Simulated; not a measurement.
# Ga2B3: structure types compared, part 4 of 4

Which of 2 starting structures gives the lowest energy for Ga2B3? Each is relaxed alike.

DFT PBE, scalar-relativistic, plane waves, PAW. Earlier steps stand in the parts before.

**9. Relaxing cell and atoms (candidate B)**

Input file input.yaml:

```yaml
crystal:
  lattice:
    - [4.7257779635, 0.0, 0.0]
    - [-2.3628889817, 4.092643769, 0.0]
    - [0.0, 0.0, 2.8450862725]
  atoms:
    - { symbol: Ga, position: [0.6666666667, 0.3333333333, 0.0] }
    - { symbol: Ga, position: [0.3333333333, 0.6666666667, 0.0] }
    - { symbol: B, position: [0.2070430702, 0.0, 0.5] }
    - { symbol: B, position: [0.0, 0.2070430702, 0.5] }
    - { symbol: B, position: [0.7929569298, 0.7929569298, 0.5] }
basis:
  ecutwfc: 420
kpoints:
  mp_grid: { grid: [12, 12, 14] }
hamiltonian:
  xc: pbe
scf:
  occupations: { method: gaussian, width: 0.1 }
output:
  forces: true
  stress: true
  eigenvalues: true
relax:
  adjacent_minimum: "off"
  f_tol: 0.01
  max_steps: 80
  cell: { stress_tol: 0.05 }
```

The run is started by

```bash
> dft run input.yaml --threads 1 --pin off --max-ram 2560MiB --backend cpu --events-out ev --progress --plain --runs-dir out
```

Log:

```text
Warning: RAYON_NUM_THREADS=1 ignored (pool sized by the plan → 1); use --threads N
Engine: dft, x86_64-unknown-linux-gnu
Pseudopotentials: kind: paw
Pseudopotential: Ga, paw, valence charge 13, recommended cutoff 420 eV (normal), Ga.paw
Pseudopotential: B, paw, valence charge 3, recommended cutoff 420 eV (normal), B.paw
Functional definition: PBE
  parameter kappa = 0.804
  parameter beta = 0.06672455060314922
  exchange = pbe_x(kappa = kappa, mu = beta*pi^2/3)
  correlation = pbe_c(beta = beta)
Crystal: 5 atoms, lattice volume = 55.027 Å³
Basis set: ecut = 420 eV, 1095 PW (Γ), exchange–correlation on 64×64×40 points (8 copies of the dense FFT grid, shifted against one another)
Bands: 23, of which v1, the nominal top of the filled ones, is band 18 counted from 1 (17 counted from 0)
Symmetry: 12 space group operations
Space group: P-62m (ITA 189), of the structure as read, at distance tolerance 3.8e-5 Å
k-points: 152 of 2016 (time reversal used)
Non-local potential: Ga, projectors of the file, l = 0: 2, l = 1: 2, l = 2: 3, l = 3: 1
Non-local potential: B, projectors of the file, l = 0: 2, l = 1: 2, l = 2: 1
PAW form: soft (Blöchl's): semilocal exchange-correlation on the pseudo side does not see the compensation charge
PAW one-centre angular grid: Ga, 590 points (default); XC on 64 Gauss nodes
PAW one-centre angular grid: B, 110 points (default); XC on 64 Gauss nodes
Initial density: superposition of atomic densities (neutral atoms: chi_scale 0, normalization atom), corrected by the library's trained network
Initial wavefunctions: pseudopotential atomic-orbital guess
Functional: x = pbe(κ = 0.804, μ = 0.2195149727645171), c = pbe(β = 0.06672455060314922)
SCF iter   1: F=—  HF=-8029.574398 eV  |F-HF|=—  |Δ(HF+E_count)|=         —  Δρ=4.75e-3  dr2=2.43e-2  ethr=1.77e-3  ⟨swp⟩=5.6  Hψ=14969  notcnv=0
preconditioner: auto → none  [metal: Δε(μ)=0.011 eV  Ē_g=14.377 eV  σ=0.100 eV  W_gap=0.06  n_scr=8 (ndim 8)  ℏωp=29.6 eV  f_vac=0.000  D(μ)=1.83/eV (n_scr^D=8)  sad-step TF]
SCF iter   2: F=—  HF=-8029.571024 eV  |F-HF|=—  |Δ(HF+E_count)|=   3.37e-3  Δρ=3.08e-3  dr2=1.18e-2  ethr=6.95e-5  ⟨swp⟩=1.0  Hψ=4712  notcnv=0
SCF iter   3: F=—  HF=-8029.568999 eV  |F-HF|=—  |Δ(HF+E_count)|=   2.03e-3  Δρ=1.37e-3  dr2=6.57e-4  ethr=3.37e-5  ⟨swp⟩=3.0  Hψ=6119  notcnv=0
SCF iter   4: F=—  HF=-8029.568397 eV  |F-HF|=—  |Δ(HF+E_count)|=   6.02e-4  Δρ=3.00e-4  dr2=1.82e-5  ethr=1.88e-6  ⟨swp⟩=2.0  Hψ=5999  notcnv=0
SCF iter   5: F=—  HF=-8029.568394 eV  |F-HF|=—  |Δ(HF+E_count)|=   2.77e-6  Δρ=9.22e-5  dr2=1.96e-6  ethr=5.20e-8  ⟨swp⟩=2.0  Hψ=4886  notcnv=0
SCF iter   6: F=-8029.568394 eV  HF=-8029.568394 eV  |F-HF|=2.01e-8  |Δ(HF+E_count)|=   3.50e-7  Δρ=8.19e-6  dr2=1.92e-8  ethr=2.86e-10  ⟨swp⟩=5.6  Hψ=17024  notcnv=0
SCF 1 converged in 6 iterations: F = -8029.568394 eV  dr2 = 1.92e-8
relax step   1: F+E_penalty+E_count = -8029.56839423 eV  Δ(F+E_penalty+E_count) = +0.000e0 eV  max|allowed force component| = 1.490e-1 eV/Å  Δτ_max = 0.0000 Å  P = +0.454 GPa  Ω = 55.027 Å³  (6 SCF iters, dr2 threshold 1.00e-7 eV, accepted)
Crystal: 5 atoms, lattice volume = 54.586 Å³
Basis set: ecut = 420 eV, 1065 PW (Γ), exchange–correlation on 64×64×40 points (8 copies of the dense FFT grid, shifted against one another)
Initial density: handed on by an earlier stage of this run
Initial wavefunctions: those handed on with the density
iter 1 solved again at ethr=1.27e-5 eV; its pass at ethr=3.10e-3 eV (dr2=4.44e-3 eV) is discarded
SCF iter   1: F=—  HF=-8029.627301 eV  |F-HF|=—  |Δ(HF+E_count)|=         —  Δρ=2.88e-3  dr2=4.67e-3  ethr=1.27e-5  ⟨swp⟩=2.0  Hψ=23130  notcnv=0
preconditioner: auto → none  [metal: Δε(μ)=0.015 eV  Ē_g=14.415 eV  σ=0.100 eV  W_gap=0.08  n_scr=8 (ndim 8)  ℏωp=29.7 eV  f_vac=0.000  D(μ)=1.89/eV (n_scr^D=8)]
SCF iter   2: F=—  HF=-8029.626537 eV  |F-HF|=—  |Δ(HF+E_count)|=   7.64e-4  Δρ=1.19e-3  dr2=4.43e-4  ethr=1.27e-5  ⟨swp⟩=2.0  Hψ=4302  notcnv=0
SCF iter   3: F=—  HF=-8029.626645 eV  |F-HF|=—  |Δ(HF+E_count)|=   1.08e-4  Δρ=3.65e-4  dr2=3.25e-5  ethr=1.27e-6  ⟨swp⟩=2.6  Hψ=5090  notcnv=0
SCF iter   4: F=—  HF=-8029.626665 eV  |F-HF|=—  |Δ(HF+E_count)|=   1.99e-5  Δρ=6.40e-5  dr2=9.84e-7  ethr=9.29e-8  ⟨swp⟩=2.4  Hψ=6347  notcnv=0
iter 5 did not close the SCF: its close was put off for the readings that it lacked (scf_convergence_deferred on its scf_iter line)
SCF iter   5: F=-8029.626665 eV  HF=-8029.626665 eV  |F-HF|=3.83e-7  |Δ(HF+E_count)|=   1.28e-7  Δρ=2.45e-5  dr2=1.85e-7  ethr=2.81e-9  ⟨swp⟩=2.2  Hψ=6616  notcnv=0
SCF iter   6: F=-8029.626665 eV  HF=-8029.626665 eV  |F-HF|=2.20e-8  |Δ(HF+E_count)|=   1.15e-7  Δρ=6.68e-6  dr2=1.25e-8  ethr=5.28e-10  ⟨swp⟩=3.0  Hψ=15494  notcnv=0
SCF 2 converged in 6 iterations: F = -8029.626665 eV  dr2 = 1.25e-8
relax step   2: F+E_penalty+E_count = -8029.62666513 eV  Δ(F+E_penalty+E_count) = -5.827e-2 eV  max|allowed force component| = 3.783e-1 eV/Å  Δτ_max = 0.0135 Å  P = +0.104 GPa  Ω = 54.586 Å³  energy of the carried Pulay correction = +4.877e-4 eV  (6 SCF iters, dr2 threshold 5.00e-7 eV, accepted)
Crystal: 5 atoms, lattice volume = 54.301 Å³
iter 1 solved again at ethr=8.83e-6 eV; its pass at ethr=3.10e-3 eV (dr2=3.09e-3 eV) is discarded
SCF iter   1: F=—  HF=-8029.634669 eV  |F-HF|=—  |Δ(HF+E_count)|=         —  Δρ=1.80e-3  dr2=3.15e-3  ethr=8.83e-6  ⟨swp⟩=2.1  Hψ=20989  notcnv=0
preconditioner: auto → none  [metal: Δε(μ)=0.018 eV  Ē_g=14.436 eV  σ=0.100 eV  W_gap=0.10  n_scr=8 (ndim 8)  ℏωp=29.8 eV  f_vac=0.000  D(μ)=1.76/eV (n_scr^D=8)]
SCF iter   2: F=—  HF=-8029.633708 eV  |F-HF|=—  |Δ(HF+E_count)|=   9.61e-4  Δρ=4.51e-4  dr2=7.51e-5  ethr=8.83e-6  ⟨swp⟩=2.0  Hψ=4400  notcnv=0
SCF iter   3: F=—  HF=-8029.633706 eV  |F-HF|=—  |Δ(HF+E_count)|=   2.21e-6  Δρ=1.57e-4  dr2=6.90e-6  ethr=2.14e-7  ⟨swp⟩=2.2  Hψ=5074  notcnv=0
iter 4 did not close the SCF: its close was put off for the readings that it lacked (scf_convergence_deferred on its scf_iter line)
SCF iter   4: F=-8029.633707 eV  HF=-8029.633707 eV  |F-HF|=6.68e-8  |Δ(HF+E_count)|=   1.38e-6  Δρ=2.19e-5  dr2=1.01e-7  ethr=1.97e-8  ⟨swp⟩=2.2  Hψ=4830  notcnv=0
iter 5 did not close the SCF: its close was put off for the readings that it lacked (scf_convergence_deferred on its scf_iter line)
SCF iter   5: F=-8029.633707 eV  HF=-8029.633707 eV  |F-HF|=1.21e-8  |Δ(HF+E_count)|=   9.91e-8  Δρ=3.88e-6  dr2=5.05e-9  ethr=2.87e-10  ⟨swp⟩=2.1  Hψ=6138  notcnv=0
SCF iter   6: F=-8029.633707 eV  HF=-8029.633707 eV  |F-HF|=8.73e-10  |Δ(HF+E_count)|=   4.16e-9  Δρ=1.54e-6  dr2=7.32e-10  ethr=1.44e-11  ⟨swp⟩=1.9  Hψ=12871  notcnv=0
SCF 3 converged in 6 iterations: F = -8029.633707 eV  dr2 = 7.32e-10
relax step   3: F+E_penalty+E_count = -8029.63370743 eV  Δ(F+E_penalty+E_count) = -7.042e-3 eV  max|allowed force component| = 1.617e-1 eV/Å  Δτ_max = 0.0054 Å  P = +0.072 GPa  Ω = 54.301 Å³  energy of the carried Pulay correction = +8.060e-4 eV  (6 SCF iters, dr2 threshold 5.00e-7 eV, accepted)
[... 13 lines left out ...]
relax step   4: F+E_penalty+E_count = -8029.63510994 eV  Δ(F+E_penalty+E_count) = -1.403e-3 eV  max|allowed force component| = 9.163e-3 eV/Å  Δτ_max = 0.0059 Å  P = -0.106 GPa  Ω = 54.281 Å³  energy of the carried Pulay correction = +8.285e-4 eV  (6 SCF iters, dr2 threshold 5.00e-7 eV, accepted)
[... 13 lines left out ...]
relax step   5: F+E_penalty+E_count = -8029.63519508 eV  Δ(F+E_penalty+E_count) = -8.514e-5 eV  max|allowed force component| = 2.038e-3 eV/Å  Δτ_max = 0.0002 Å  P = +0.037 GPa  Ω = 54.222 Å³  energy of the carried Pulay correction = +8.938e-4 eV  (6 SCF iters, dr2 threshold 5.12e-8 eV, accepted)
[... 13 lines left out ...]
relax step   6: F+E_penalty+E_count = -8029.63518510 eV  Δ(F+E_penalty+E_count) = +9.978e-6 eV  max|allowed force component| = 2.381e-4 eV/Å  Δτ_max = 0.0000 Å  P = -0.000 GPa  Ω = 54.234 Å³  energy of the carried Pulay correction = +8.807e-4 eV  (6 SCF iters, dr2 threshold 8.00e-9 eV, accepted)
[... 12 lines left out ...]
relax step   7: F+E_penalty+E_count = -8029.63511781 eV  Δ(F+E_penalty+E_count) = +6.729e-5 eV  max|allowed force component| = 6.651e-4 eV/Å  Δτ_max = 0.0000 Å  P = -0.001 GPa  Ω = 54.234 Å³  stress off target by 6.10e-2 GPa  SCF on the basis re-selected at this cell (its energy is not comparable with the rows above)  (6 SCF iters)
[... 14 lines left out ...]
relax step   8: F+E_penalty+E_count = -8029.63512724 eV  Δ(F+E_penalty+E_count) = -9.431e-6 eV  max|allowed force component| = 1.169e-5 eV/Å  Δτ_max = 0.0001 Å  P = -0.000 GPa  Ω = 54.228 Å³  energy of the carried Pulay correction = +3.625e-6 eV  (6 SCF iters, dr2 threshold 9.29e-9 eV, accepted)
iter 1 solved again at ethr=1.23e-7 eV; its pass at ethr=3.10e-3 eV (dr2=4.31e-5 eV) is discarded
SCF iter   1: F=—  HF=-8029.635119 eV  |F-HF|=—  |Δ(HF+E_count)|=         —  Δρ=1.05e-6  dr2=8.89e-11  ethr=1.23e-7  ⟨swp⟩=2.9  Hψ=22775  notcnv=0
eigensolver tolerance schedule: the retry pair's looser diagonalisation over-reported the residual by 484963.27 of it (diagonalisation noise at an unbounded share of the residual, at the tolerance the schedule requests for it); recorded, not acted on — ethr = c·dr2/N_el stays at c = 1.0e-1
SCF iter   2: F=—  HF=-8029.635121 eV  |F-HF|=—  |Δ(HF+E_count)|=   2.08e-6  Δρ=4.77e-7  dr2=1.71e-11  ethr=1.00e-12  ⟨swp⟩=3.1  Hψ=8755  notcnv=0
iter 3 did not close the SCF: its close was put off for the readings that it lacked (scf_convergence_deferred on its scf_iter line)
SCF iter   3: F=-8029.635121 eV  HF=-8029.635121 eV  |F-HF|=1.18e-11  |Δ(HF+E_count)|=  1.01e-10  Δρ=1.63e-7  dr2=1.60e-12  ethr=1.00e-12  ⟨swp⟩=1.0  Hψ=3496  notcnv=0
iter 4 did not close the SCF: its close was put off for the readings that it lacked (scf_convergence_deferred on its scf_iter line)
SCF iter   4: F=-8029.635121 eV  HF=-8029.635121 eV  |F-HF|=9.09e-13  |Δ(HF+E_count)|=  1.27e-11  Δρ=2.78e-8  dr2=1.32e-13  ethr=1.00e-12  ⟨swp⟩=1.0  Hψ=3496  notcnv=0
iter 5 did not close the SCF: its close was put off for the readings that it lacked (scf_convergence_deferred on its scf_iter line)
SCF iter   5: F=-8029.635121 eV  HF=-8029.635121 eV  |F-HF|=9.09e-13  |Δ(HF+E_count)|=  9.09e-13  Δρ=7.31e-9  dr2=9.42e-15  ethr=1.00e-12  ⟨swp⟩=1.0  Hψ=3496  notcnv=0
iter 6 did not close the SCF: its close was put off for the readings that it lacked (scf_convergence_deferred on its scf_iter line)
SCF iter   6: F=-8029.635121 eV  HF=-8029.635121 eV  |F-HF|=2.73e-12  |Δ(HF+E_count)|=  9.09e-13  Δρ=2.22e-9  dr2=8.27e-16  ethr=1.00e-12  ⟨swp⟩=1.0  Hψ=3496  notcnv=0
SCF iter   7: F=-8029.635121 eV  HF=-8029.635121 eV  |F-HF|=1.82e-12  |Δ(HF+E_count)|=  9.09e-13  Δρ=4.72e-10  dr2=4.10e-17  ethr=1.00e-12  ⟨swp⟩=1.2  Hψ=7676  notcnv=0
SCF 9 converged in 7 iterations: F = -8029.635121 eV  dr2 = 4.10e-17
relax step   9: F+E_penalty+E_count = -8029.63512117 eV  Δ(F+E_penalty+E_count) = +6.067e-6 eV  max|allowed force component| = 8.812e-6 eV/Å  Δτ_max = 0.0000 Å  P = -0.000 GPa  Ω = 54.228 Å³  stress off target by 2.01e-3 GPa  SCF on the basis re-selected at this cell (its energy is not comparable with the rows above)  (7 SCF iters)
basis re-selected at this cell: Δ(F+E_penalty+E_count) = +6.067e-6 eV, ΔP = +0.000 GPa vs the last step (what re-selecting the basis moved, of the pressure what is left beyond the Pulay correction that the steps carried, after the strain that the cell walked since its last selection, with what the two solves' SCF thresholds leave and, on support functions, any second-order correction that the steps lacked; it is no measure of the basis error at this ecutwfc). This SCF's stress stands 2.01e-3 GPa from its target on what of the cell is left free (relax.cell.stress_tol is 5.00e-2 GPa) and its largest allowed force component is 8.81e-6 eV/Å (relax.f_tol is 1.00e-2 eV/Å): within both
SCF converged after 7 iterations
Free energy (F): -8029.635121 eV
Harris-Foulkes:  -8029.635121 eV  (|F-HF|=1.82e-12)
Internal energy: -8029.626411 eV  (E = F + TS)
E sigma→0 (E₀):  -8029.630766 eV
Entropy (-TS):   -0.008710 eV (-1.742 meV/atom)
Fermi energy:    10.962679 eV
--- Per-component energies (eV) ---
  E_band       = -0.147263
  E_kinetic    = 368.898148
  E_local      = -3768.894983  (includes V_loc(G=0)·N_el)
  E_nonlocal   = 887.491870
  E_hartree    = 1786.172952
  E_xc         = -232.141292
  E_vxc        = -227.434956  (∫ρ·V_xc dr)
  E_paw        = -4214.559436  (= ΣΔE_a)
  E_vpaw       = -832.552953  (= ΣTr[D̂ρ^β])
  E_aug_tail   = -0.000295  (compensation charges beyond the density's cutoff)
  E_ewald      = -2856.593376
  E_smearing   = -0.008710  (= −TS)
  E_closure    = -0.000000  (closes the sum)
  Σ components = -8029.635121   (vs F -8029.635121, Δ=0.00e0)
--- Forces (eV/Å), atoms counted from 1 ---
  atom   1  Ga     0.00000000    -0.00000000     0.00000000
  atom   2  Ga     0.00000000     0.00000000     0.00000000
  atom   3  B     -0.00000881     0.00000000     0.00000000
  atom   4  B      0.00000441    -0.00000763     0.00000000
  atom   5  B      0.00000441     0.00000763     0.00000000
  max |Σ_I F_I| component: 2.22e-16 eV/Å
--- Stress (GPa, compression-positive) ---
        0.000811      -0.000000       0.000000
       -0.000000       0.000811       0.000000
        0.000000       0.000000      -0.002009
  P = ⅓ Tr σ = -0.0001 GPa (-0.001 kbar)
--- Band table (eV; the first three rows and the last of 152) ---
  k-point 0: bands = ["-4.3762", "-4.2570", "-4.1604", "-4.1604", "-4.1062", "-4.1062", "-4.0068", "-4.0068", "-3.9250", "-3.9250", "-2.8492", "2.5786", "5.0674", "5.0674", "6.0096", "6.0096", "6.0960", "12.4569", "17.0488", "17.9396", "17.9396", "18.1902", "18.1902"]
  k-point 1: bands = ["-4.3567", "-4.2326", "-4.1588", "-4.1588", "-4.1044", "-4.1044", "-4.0214", "-4.0214", "-3.9346", "-3.9346", "-2.7567", "2.6439", "5.1542", "5.1542", "6.1167", "6.1167", "6.1880", "11.8418", "16.8539", "17.4133", "17.4133", "18.1196", "18.1196"]
  k-point 2: bands = ["-4.3037", "-4.1641", "-4.1551", "-4.1551", "-4.0995", "-4.0995", "-4.0606", "-4.0606", "-3.9609", "-3.9609", "-2.4783", "2.8341", "5.4117", "5.4117", "6.4344", "6.4344", "6.4664", "10.4359", "16.1290", "16.2429", "16.2429", "17.7466", "17.7466"]
  k-point 151: bands = ["-4.3602", "-4.2484", "-4.2257", "-4.2257", "-4.1156", "-4.1156", "-4.0893", "-3.8978", "-3.8357", "-3.8357", "1.5881", "4.8722", "4.9210", "4.9210", "5.5792", "5.5792", "10.2455", "10.5329", "10.5329", "13.8148", "13.8148", "14.4341", "17.3632"]
--- Relaxed structure (7 steps of the walk, 7 accepted, 2 SCFs on fresh bases) ---
  F+E_penalty+E_count = -8029.63512117 eV   max|allowed force component| = 8.812e-6 eV/Å   (the final SCF, on the basis selected at the relaxed cell)
  cell:  # Å, volume = 54.2284 Å³
    - [4.8079791595143195, -2.936968143102635e-11, 0.0]
    - [-2.403989579731725, 4.16383209302024, 0.0]
    - [0.0, 0.0, 2.708763157786426]
  atoms:
    - { symbol: Ga, position: [0.6666666666666667, 0.3333333333333332, 0.0] }
    - { symbol: Ga, position: [0.33333333333333326, 0.6666666666666665, 0.0] }
    - { symbol: B, position: [0.206498518295077, 1.2003073657410445e-19, 0.49999999999999994] }
    - { symbol: B, position: [0.0, 0.206498518295077, 0.49999999999999994] }
    - { symbol: B, position: [0.7935014817049229, 0.7935014817049231, 0.49999999999999994] }
```

Wall time 90 s (1 thread of Intel Xeon 6975P-C (Granite Rapids), shared host); peak memory 0.54 GiB.

Relaxation path:

```csv
step,energy from step 1 (eV/cell),largest force component (eV/Å),pressure (GPa),volume (Å³)
1,0.0000,0.1490,0.45,55.03
2,-0.0583,0.3783,0.10,54.59
3,-0.0653,0.1617,0.07,54.30
4,-0.0667,0.0092,-0.11,54.28
5,-0.0668,0.0020,0.04,54.22
6,-0.0668,0.0002,0.00,54.23
7,-0.0667,0.0007,0.00,54.23
8,-0.0667,0.0000,0.00,54.23
9,-0.0667,0.0000,0.00,54.23
```

Step 1 is the start. Steps 7, 9 each repeat the geometry before them on a plane-wave basis chosen anew, so the energy can jump there without any move.

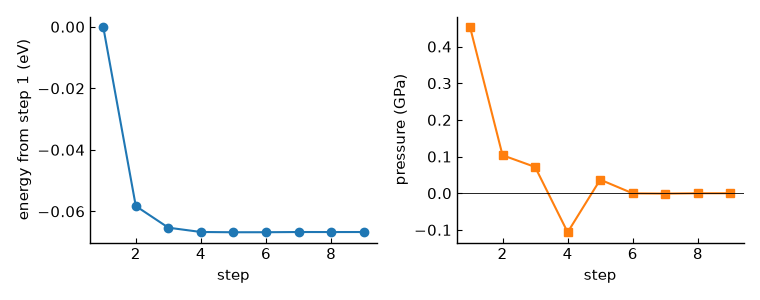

Energy and pressure along the relaxation.

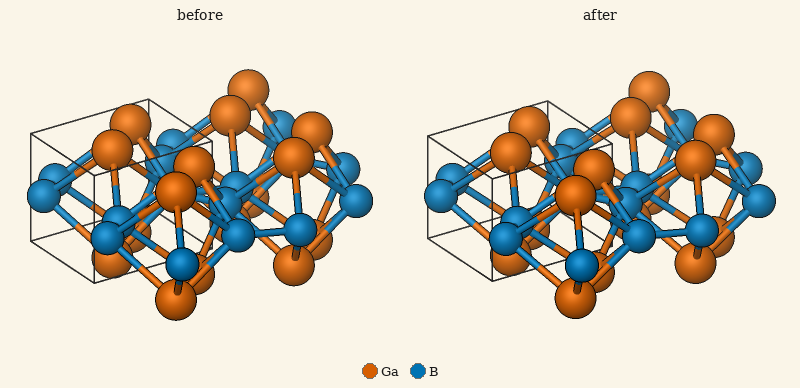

Before and after, at one scale.

|  | before | after | change |
| --- | --- | --- | --- |
| a (Å) | 4.726 | 4.808 | +1.7 % |
| b (Å) | 4.726 | 4.808 | +1.7 % |
| c (Å) | 2.845 | 2.709 | -4.8 % |
| volume (Å³/atom) | 11.01 | 10.85 | -1.5 % |
| shortest distance (Å) | 1.695 | 1.720 | +1.5 % |
| space group (0.01 Å) | P-62m | P-62m | same |

The run keeps the 12 symmetry operations of the start, so it could not have lowered the symmetry.

**10. Results**

This closing draws on all 4 parts.

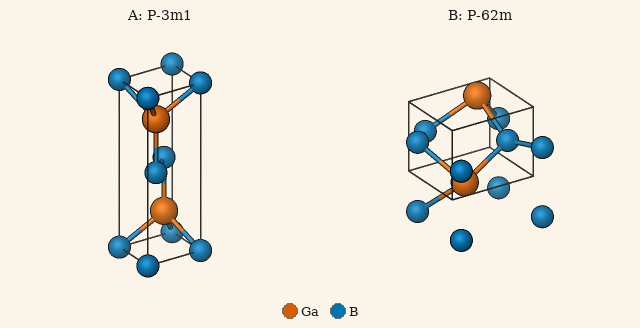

The relaxed structures, one cell each, at one scale.

Formation energies count from the elements, computed with the same settings in runs not shown here.

```
candidate                                         start  space group at the end  atoms  volume (Å³/atom)  energy above the lowest (meV/atom)  gap on the mesh (eV)  formation energy (eV/atom)
        A      A-type sesquioxide type (P-3m1, No. 164)                   P-3m1      5             11.11                                 0.0                  0.00                      +0.514
        B  random cell with space group P-62m (No. 189)                   P-62m      5             10.85                               316.1                  0.00                      +0.830
```

In words: A (P-3m1) is lowest, 316 meV/atom under B. The ranking holds among these candidates alone. The lowest formation energy here, +0.51 eV/atom, is positive, so the elements lie lower than the structures tried; another structure of the compound can lie lower.
